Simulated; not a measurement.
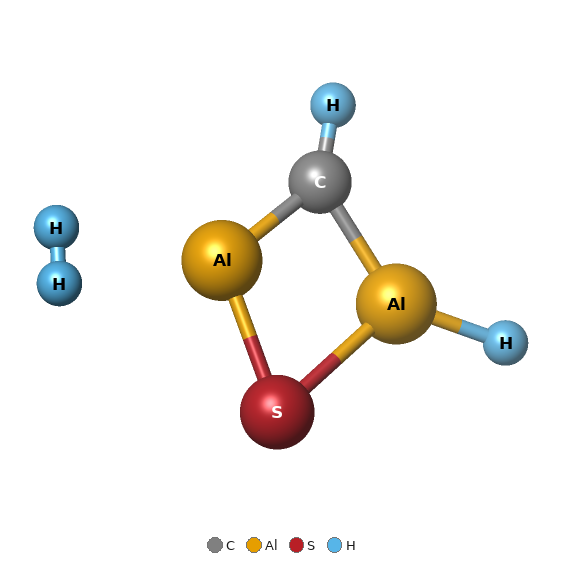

The computed structure is the end point of a PBE0-D4/def2-TZVP optimisation. No frequency run is at hand to confirm it as a minimum. Level of theory: RKS PBE0-D4/def2-TZVPP.

Computed properties:

The species is CH₄Al₂S.
- HOMO energy (Kohn–Sham orbital): −5.67 eV
- LUMO energy (Kohn–Sham orbital): −2.46 eV
- HOMO–LUMO gap: 3.22 eV
- dispersion correction: −16.7 kJ/mol

Run time: the PBE0-D4/def2-TZVPP run behind this (8 atoms in its input) took 4.8 s on 2 threads of Arm Neoverse V1. The host was shared, so the time is rough. The program was a development build.
